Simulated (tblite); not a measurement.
# CH₆BPSi: polarizability calculation

System: CH₆BPSi.
Method: GFN1-xTB, R-SCC (tblite 0.8.0).

The geometry comes from this level: GFN2-xTB.

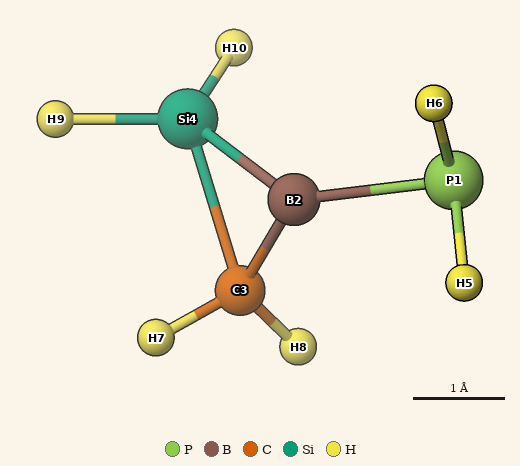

The input geometry (ball-and-stick view, seen at a tilt; atoms are numbered from 1 in the order of the input).

Input (run.py):
```python
"""GFN1-xTB finite-field polarizability"""
import json
import numpy as np
from tblite.interface import Calculator
from tblite.library import ffi
from tblite.interface import symbols_to_numbers

symbols = list(map(str, np.loadtxt("molecule.xyz", skiprows=2, usecols=0, dtype=str, ndmin=1)))
numbers = np.array(symbols_to_numbers(symbols))
positions = np.loadtxt("molecule.xyz", skiprows=2, usecols=(1, 2, 3), ndmin=2) / 0.529177210903

def dipole(field):
    calculator = Calculator("GFN1-xTB", numbers, positions, charge=0, uhf=0)
    calculator.set("verbosity", 0)
    calculator.set("accuracy", 0.01)
    calculator.add("electric-field", ffi.new("double[3]", list(field)))
    return calculator.singlepoint()

F = 0.001  # field step, atomic units
sp = dipole([0.0, 0.0, 0.0])
alpha = np.array([(dipole(F * v).get('dipole') - dipole(-F * v).get('dipole')) / (2 * F) for v in np.eye(3)])
print(f"E = {sp.get('energy'):.8f} Eh")
print("polarizability tensor (bohr^3)")
for row in alpha:
    print("".join(f"{v:12.4f}" for v in row))
w = np.linalg.eigvalsh((alpha + alpha.T) / 2)
print("principal values", np.round(w, 3), " isotropic %.3f" % w.mean())
out = {k: np.asarray(sp.get(k)).tolist() for k in ("energy", "gradient", "charges", "dipole", "orbital-energies", "orbital-occupations")}
out.update(symbols=symbols, positions=(positions * 0.529177210903).tolist(), alpha=alpha.tolist())
json.dump(out, open("results.json", "w"))
```

File molecule.xyz:
```
10

P     -2.048980     0.675470    -0.345970
B     -0.224710     0.251990    -0.336220
C      0.479590    -1.092300    -0.126890
Si     1.244840     0.457730     0.863970
H     -2.421620     0.087100    -1.543980
H     -1.991950     1.954530    -0.880740
H      1.303810    -1.418440    -0.745850
H     -0.065390    -1.960170     0.230510
H      2.675480     0.485860     0.572600
H      1.048920     0.558240     2.312570
```

Run on 1 thread of Intel Xeon @ 2.50GHz (Skylake/Cascade Lake), 189 GiB of memory available, shared host.

Command:
```bash
python run.py
```

Log:
```
E = -11.15789222 Eh
polarizability tensor (bohr^3)
    113.7776     -4.2124     19.8940
     -4.2127     85.5321      3.2718
     19.8934      3.2722     83.0289
principal values [ 71.599  87.049 123.691]  isotropic 94.113
```

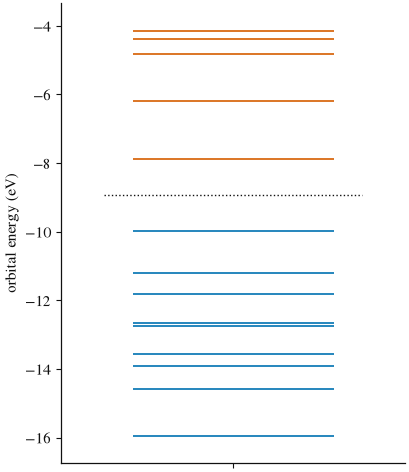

Orbital energies near the frontier; the dotted line parts filled from empty levels, and levels within 0.02 eV of each other stand side by side. Highest filled −9.99 eV, lowest empty −7.89 eV, 2.10 eV apart.

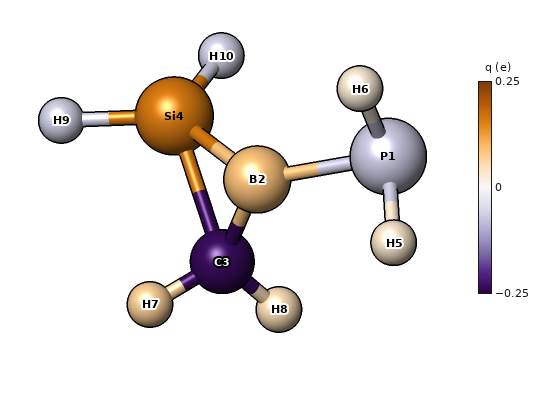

Mulliken charges, as the colour of each atom (ball-and-stick view, seen at a tilt; atoms are numbered from 1 in the order of the input). By element: P −0.07, B +0.09, C −0.23, Si +0.16 and H −0.06 to +0.07 e.

Summary:

| quantity | value |
| --- | --- |
| outcome | converged |
| total energy | −11.157892 hartree |
| basis functions | 38 |
| largest force | 1.531 eV/Å |
| HOMO | −9.99 eV |
| LUMO | −7.89 eV |
| dipole moment | 1.03 D |
| peak memory | 0.067 GiB |

Time and hardware: the tblite run behind this (10 atoms in its input) took 0.47 s on one thread of Intel Xeon at 2.5 GHz (Skylake/Cascade Lake). The machine was shared, so the time is rough.
